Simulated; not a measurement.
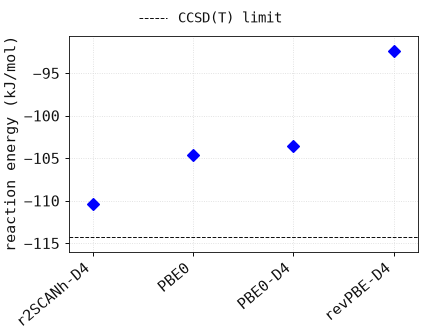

Electronic reaction energy of CH₆AlFSi (F[CH]([AlH2])[SiH3]) + AlH₂O₂Br ([OH][Al]([OH])[Br]) → AlSiH₄O₂Br ([OH][Al]([Br])[O][SiH3]) + CH₄AlF (F[CH2][AlH2]) (SMILES in brackets) at several levels (functionals in def2-TZVPP unless a basis is named), isolated molecules at PBE0-D4 triple-zeta geometries, minima by their frequencies, no zero-point or thermal terms. The line is frozen-core CCSD(T) at the basis limit (MP2 extrapolated from triple and quadruple zeta, plus CCSD(T) less MP2 in a smaller set). No dispersion term is added to PBE0.

What do zero-point energy and temperature add?

Zero-point change 3.3 kJ/mol; at 298.15 K and 1 bar the CCSD(T) limit plus thermal terms gives an enthalpy of reaction of −110.6 and a free energy of −118.1 kJ/mol (harmonic PBE0-D4 modes, ideal gas).

Give the values.

```tsv
level	kJ/mol	less CCSD(T) limit
r2SCANh-D4	−110.4	3.9
PBE0	−104.7	9.6
PBE0-D4	−103.6	10.7
revPBE-D4	−92.3	22.0
CCSD(T) limit	−114.3	0.0
```

Note: no scalar relativity up to krypton; outer-core shells are correlated without core-valence functions, which makes the correlated values less sure; one conformer of each flexible molecule.
